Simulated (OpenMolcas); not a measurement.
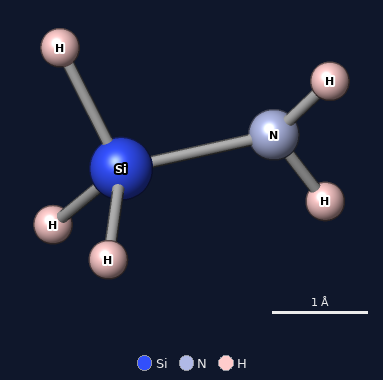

Fig. 1: The structure (ball-and-stick view, seen at a tilt).

Excited-state calculation of SiNH5 (part 1 of 2)

SiNH5, computed with CASSCF/def2-SVP (OpenMolcas 26.06).

The geometry comes from this level: PBE0-D4/def2-TZVP.

Input:
```
>>> EXPORT MOLCAS_PRINT=2

&GATEWAY
  XBAS
  Si.def2-SVP
  N.def2-SVP
  H.def2-SVP
  End of Basis
  ZMAT
  Si1
  N2 1 1.72011
  H3 1 1.48576 2 107.8841
  H4 1 1.485776 3 110.49742 2 -117.72845
  H5 1 1.4941 3 107.29691 4 -116.66494
  H6 2 1.007317 1 119.62944 3 -168.63249
  H7 2 1.007324 6 110.66576 1 145.30845
  End of ZMAT
  RICD

&SEWARD

&RASSCF
  FileOrb = $CurrDir/step1.ScfOrb
  Spin = 1
  Nactel = 6 0 0
  Inactive = 10
  Ras2 = 6
  CIRoot = 3 3 1
  OrbListing = Nothing
```

Launched with:
```bash
export MOLCAS_MEM=1860
pymolcas step2.input > step2.log
```

What the program printed:
```
--- Start Module: gateway ---

                                              &GATEWAY

                       available to each process: 1.9 GB of memory, 1 thread

++    Symmetry information:
      ---------------------

                    Character Table for C1

                             E
                    a        1  x, y, xy, Rz, z, xz, Ry, yz, Rx, I
--

++    Basis set information:
      ----------------------

      Basis set label: SI.DEF2-SVP.....

      Electronic valence basis set:
      ------------------
      Associated Effective Charge  14.000000 au
      Associated Actual Charge     14.000000 au
      Nuclear Model: Point charge

      Shell  nPrim  nBasis  Cartesian Spherical Contaminant
         s      10       4        X
         p       7       3        X
         d       1       1                 X

      Basis set label: N.DEF2-SVP.....

      Electronic valence basis set:
      ------------------
      Associated Effective Charge   7.000000 au
      Associated Actual Charge      7.000000 au
      Nuclear Model: Point charge

      Shell  nPrim  nBasis  Cartesian Spherical Contaminant
         s       7       3        X
         p       4       2        X
         d       1       1                 X

      Basis set label: H.DEF2-SVP.....

      Electronic valence basis set:
      ------------------
      Associated Effective Charge   1.000000 au
      Associated Actual Charge      1.000000 au
      Nuclear Model: Point charge

      Shell  nPrim  nBasis  Cartesian Spherical Contaminant
         s       4       2        X
         p       1       1        X
--

++    Molecular structure info:
      -------------------------

                    ************************************************
                    **** Cartesian Coordinates / bohr, angstrom ****
                    ************************************************

     Center  Label                x              y              z                     x              y              z
        1      SI1              0.000000       0.000000       0.000000              0.000000       0.000000       0.000000
        2      N2               0.000000       0.000000       3.250537              0.000000       0.000000       1.720110
        3      H3               2.672011       0.000000      -0.862217              1.413968       0.000000      -0.456266
        4      H4              -1.311434      -2.327932      -0.862617             -0.693981      -1.231888      -0.456477
        5      H5              -1.280897       2.191739      -1.235878             -0.677821       1.159819      -0.653998
        6      H6              -1.622188      -0.326133       4.191632             -0.858425      -0.172582       2.218116
        7      H7               1.082501       1.251633       4.191372              0.572835       0.662336       2.217978

                    ***************************************
                    *    InterNuclear Distances / bohr    *
                    ***************************************

               1 SI1           2 N2            3 H3            4 H4            5 H5            6 H6
    1 SI1      0.000000
    2 N2       3.250537        0.000000
    3 H3       2.807679        4.904528        0.000000
    4 H4       2.807710        4.904810        4.613795        0.000000
    5 H5       2.823440        5.154836        4.535287        4.535161        0.000000
    6 H6       4.506399        1.903553        6.639872        5.445107        5.992831        0.000000
    7 H7       4.506217        1.903566        5.443518        6.639805        5.993704        3.131244

               7 H7
    7 H7       0.000000

                    *******************************************
                    *    InterNuclear Distances / angstrom    *
                    *******************************************

               1 SI1           2 N2            3 H3            4 H4            5 H5            6 H6
    1 SI1      0.000000
    2 N2       1.720110        0.000000
    3 H3       1.485760        2.595364        0.000000
    4 H4       1.485776        2.595514        2.441515        0.000000
    5 H5       1.494100        2.727822        2.399971        2.399904        0.000000
    6 H6       2.384684        1.007317        3.513669        2.881427        3.171270        0.000000
    7 H7       2.384587        1.007324        2.880586        3.513634        3.171732        1.656983

               7 H7
    7 H7       0.000000

                    **************************************
                    *    Valence Bond Angles / degree    *
                    **************************************
                          Atom centers                 Phi
                      3 H3       1 SI1      4 H4       110.50
                      3 H3       1 SI1      5 H5       107.30
                      4 H4       1 SI1      5 H5       107.29
                      6 H6       2 N2       7 H7       110.67
--

            Nuclear Potential Energy             64.83984799 au

--- Stop Module: gateway /rc=_RC_ALL_IS_WELL_ ---

--- Start Module: seward ---

                                              &SEWARD

                       available to each process: 1.9 GB of memory, 1 thread

               SEWARD will generate:
                  Multipole Moment integrals up to order  2
                  Kinetic Energy integrals
                  Nuclear Attraction integrals (point charge)
                  One-Electron Hamiltonian integrals
                  Velocity integrals
                  Orbital angular momentum around ( -0.0099   0.0169   1.0843 )
                  Velocity quadrupole around ( -0.0099   0.0169   1.0843 )
                  RI decomposed two-electron repulsion integrals stored Cholesky style
                   - acCD auxiliary basis
                   - CD Threshold:   1.00E-04

                   Integrals are discarded if absolute value <: 1.00E-14
                   Integral cutoff threshold is set to       <: 1.00E-16

            Nuclear Potential Energy             64.83984799 au

      Basis set specifications :
      Symmetry species         a
      Basis functions           57

--- Stop Module: seward /rc=_RC_ALL_IS_WELL_ ---

--- Start Module: rasscf ---

                                              &RASSCF

                       available to each process: 1.9 GB of memory, 1 thread

      Header of the ONEINT file:
      --------------------------

      OrdInt status: non-squared

      Cartesian coordinates in angstrom:
      -----------------------------------------------------
      No.  Label        X            Y            Z
      -----------------------------------------------------
       1   SI1        0.00000000   0.00000000   0.00000000
       2   N2         0.00000000   0.00000000   1.72011000
       3   H3         1.41396757   0.00000000  -0.45626580
       4   H4        -0.69398116  -1.23188844  -0.45647708
       5   H5        -0.67782146   1.15981850  -0.65399841
       6   H6        -0.85842467  -0.17258227   2.21811601
       7   H7         0.57283510   0.66233572   2.21797843
      -----------------------------------------------------
      Nuclear repulsion energy =   64.83984799

++    Wave function specifications:
      -----------------------------

      Number of closed shell electrons          20
      Number of electrons in active shells       6
      Max number of holes in RAS1 space          0
      Max nr of electrons in RAS3 space          0
      Number of inactive orbitals               10
      Number of active orbitals                  6
      Number of secondary orbitals              41
      Spin quantum number                      0.0
      State symmetry                             1
--

++    Orbital specifications:
      -----------------------

      Symmetry species                           1
                                                 a
      Frozen orbitals                            0
      Inactive orbitals                         10
      Active orbitals                            6
      RAS1 orbitals                              0
      RAS2 orbitals                              6
      RAS3 orbitals                              0
      Secondary orbitals                        41
      Deleted orbitals                           0
      Number of basis functions                 57
--

++    CI expansion specifications:
      ----------------------------

      Number of CSFs                           175
      Number of spin combinations              210
      Number of determinants                   400
      Number of root(s) required                 3
      Root chosen for geometry opt.              3
      CI roots used                              1     2     3
      weights                                0.333 0.333 0.333
      highest root included in the CI            3
      max. size of the explicit Hamiltonian    175
--

++    Optimization specifications:
      ----------------------------

      RASSCF algorithm: LK RI/DF
      Maximum number of macro iterations       200
      Maximum number of SX iterations          100
      Threshold for RASSCF energy            1.000E-08
      Threshold for max MO rotation          1.000E-01
      Threshold for max BLB element          1.000E-04
      Level shift parameter                  5.000E-01
      Make Quasi-Newton update
--

      The MO-coefficients are taken from the file:
      step1.ScfOrb
      Title: SCF orbitals

      Total molecular charge    0.00

      ************************************************************************************************************************
      *                                            Wave function control section                                             *
      ************************************************************************************************************************

                                         RASSCF iterations: Energy and convergence statistics
                                         ----------------------------------------------------
```

The OpenMolcas run behind this (7 atoms in its input) took 7.2 s of wall time on one thread of Intel Xeon Platinum 8259CL (Skylake/Cascade Lake). The host was shared, so the time is rough.
